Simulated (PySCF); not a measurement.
C₂H₈F₂N₂Si₂

The calculation's input:

```
{"job": {"kind": "nmr", "xc": "PBE0", "basis": "pcSseg-1"}, "charge": 0, "multiplicity": 1}
C      3.582535    -0.060922    -0.528687
N      2.493247    -0.315979     0.024805
Si     0.869200    -0.231822    -0.560027
F      0.619094     1.112089    -1.431030
N     -0.040709    -0.079986     0.896608
Si    -1.718728     0.250504     1.132751
C     -2.568917     0.075146    -0.568104
F     -2.443445    -1.219428    -1.039645
H      3.700485     0.277084    -1.562236
H      4.501771    -0.170858     0.042463
H      0.472240    -1.308470    -1.439608
H      0.499668    -0.206476     1.737450
H     -2.267101    -0.740529     2.060779
H     -1.946555     1.627818     1.586518
H     -2.119469     0.720593    -1.324593
H     -3.640915     0.280180    -0.525520
```

Launched as:

```sh
OMP_NUM_THREADS=1 python probes_run.py task.json out
```

Geometry: GFN2-xTB.

The calculation used PBE0/pcSseg-1, SCF density, gas phase, non-relativistic in PySCF 2.14.0.

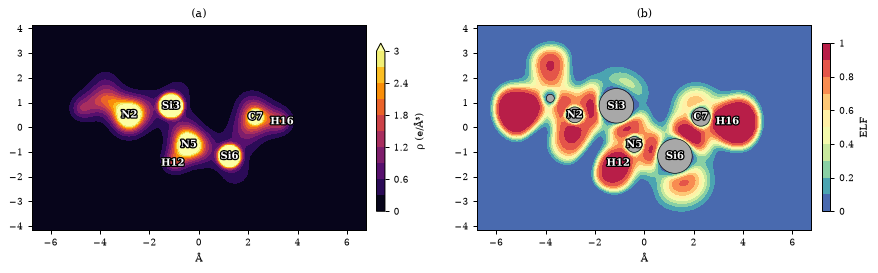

Figure 1. (a) total electron density; (b) ELF on the plane of atoms N2, Si3 and N5. Grey discs cover the atomic cores in the ELF map.

Read the bonding off the picture.

Answer. The plane passes through N, Si, C and H nuclei.
Si–N (1.72 Å): the density is about 1.1 e/Å³ at the midpoint; the ELF peaks at about 0.90 between the atoms: a shared but strongly polarised pair.
C–Si (1.91 Å): ρ is about 0.95 e/Å³ halfway; the ELF peaks at about 1 between the atoms, as expected for localised, covalent bonding.
N–H (1.01 Å): ρ at the midpoint is about 2.8 e/Å³; the ELF climbs to about 1 towards the hydrogen, as it does in any bond to H; an ordinary covalent bond to hydrogen.
C–H (1.09 Å): ρ at the midpoint is about 2 e/Å³; the ELF climbs to about 1 towards the hydrogen: an ordinary covalent bond to hydrogen.
The ELF also peaks beside N2, away from the bonds: lone-pair regions.

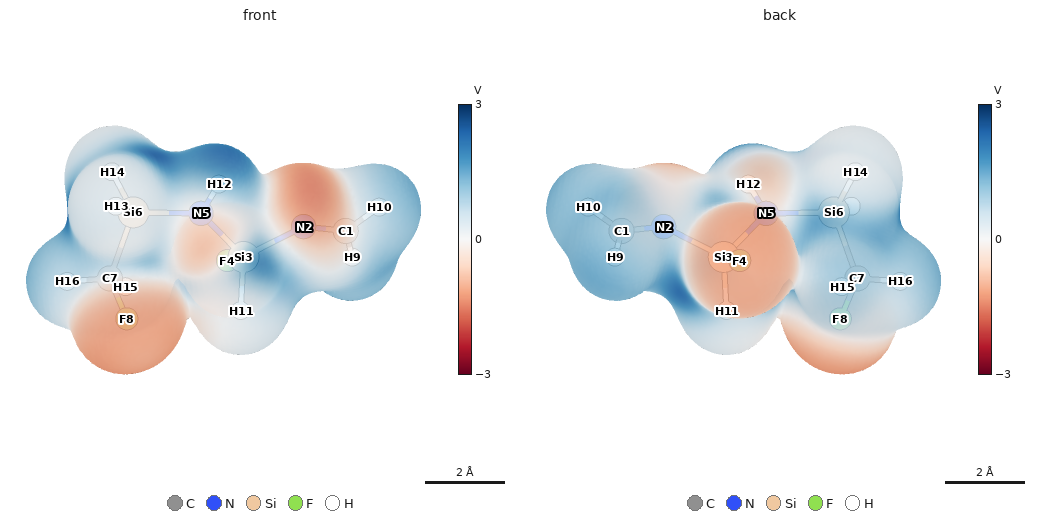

Figure 2. The electrostatic potential painted on the density surface at 0.004 e/bohr³, seen from the front and from behind; the colour scale runs from red (negative) to blue (positive).

Which sites attract a positive test charge, and which a negative one?

Answer. A positive charge is drawn to the negative regions and a negative charge to the positive ones. The most negative region (about −1.4 V) lies over N2, the most positive (about +2.3 V) over Si3, Si6 and H12. N2 is a likely acceptor of a hydrogen bond.

Time and hardware: the PBE0/pcSseg-1 NMR shielding run behind this (16 atoms in its input) took 70 s on one thread of Arm Neoverse N1, with a peak memory of 0.84 GiB. The host was shared, so the time is rough.
